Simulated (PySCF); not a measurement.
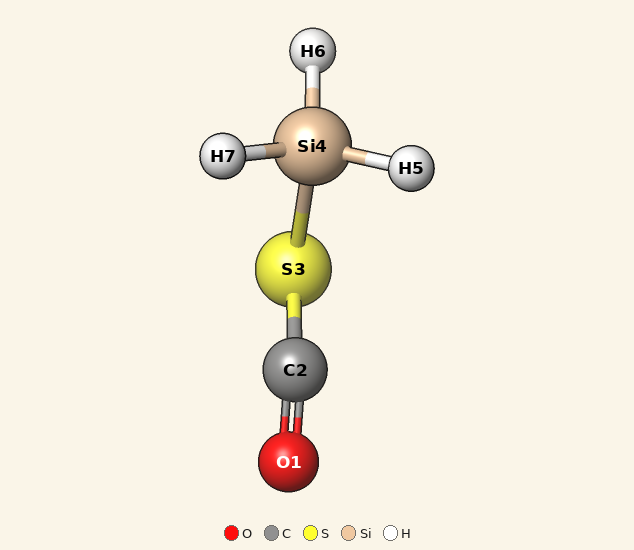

State: neutral, doublet. The computed structure is the end point of a GFN2-xTB optimisation. No frequency run is at hand to confirm it as a minimum. Method: UKS B3LYP, pcH-1 on C H O S Si, non-relativistic (PySCF 2.14.0). Fermi-contact and spin-dipolar terms alone, no spin-orbit part.

Question: Which nucleus has the largest dipolar (anisotropic) hyperfine coupling?

Answer: 17O at O1: principal values −101.3, 48.2, 53.0 MHz.

List the isotropic and dipolar parts for the nuclei with the largest dipolar parts, one of each equivalent set.

```csv
atom,isotope,a_iso (MHz),dipolar part (MHz)
O1,17O,−40.3,"−101.3, 48.2, 53.0"
C2,13C,410.7,"−45.2, −39.5, 84.7"
S3,33S,16.7,"−25.6, −24.3, 49.8"
H5,1H,−0.8,"−2.9, −1.8, 4.7"
H6,1H,3.5,"−1.6, −1.1, 2.7"
Si4,29Si,−47.0,"−2.1, 1.0, 1.1"
```

The geometry is semi-empirical. Around Si such bond lengths and angles can be off by a tenth of an ångström or more and by several degrees, and values that hang on the shape move with them.

Cost: the PySCF run behind this (7 atoms in its input) took 24 s of wall time on one thread of Arm Neoverse N1, with a peak memory of 0.57 GiB. The host was shared, so the time is rough.
